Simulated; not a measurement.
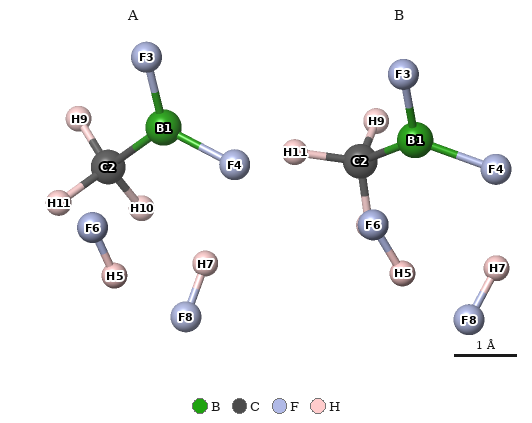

Two geometries of CH5BF4, drawn at one scale. One is the start of a relaxation, the other its converged end. Style: ball-and-stick. Shown from a free direction.

Theory: RKS r2SCAN/6-31G*. (no spin polarisation; force threshold 0.03 eV/Å; at most 50 steps)

> Which geometry has the lower energy?

Structure B is the relaxed one. The run was meant to prepare an end point of a later path (reaction) calculation, from a guessed geometry; whether the relaxed structure still is that end point isn't judged here. The atom that moves furthest after the best rigid fit is H11 (0.98 Å). Largest moves by element: H 0.98 Å, F 0.54 Å, B 0.33 Å, C 0.24 Å. Near-neighbour distances that change, for instance: B1–F6 2.705 → 1.986 Å, H5–F6 0.918 → 0.972 Å, H7–F8 0.922 → 0.963 Å, B1–F4 1.351 → 1.393 Å. Among the angles between lasting bonds that change: F3–B1–F4 116.3° → 113.5°, B1–C2–H11 108.9° → 111.5°. Among other motions, groups turn about B1–C2 by about 55°. Over 14 geometry steps the energy falls by 0.415 eV. Largest force component: 1.2 eV/Å at the start, 0.013 eV/Å at the end. The run took 34 s on 2 threads of Intel(R) Xeon(R) Platinum 8488C (Sapphire Rapids), on a shared host, peak memory 0.17 GiB.
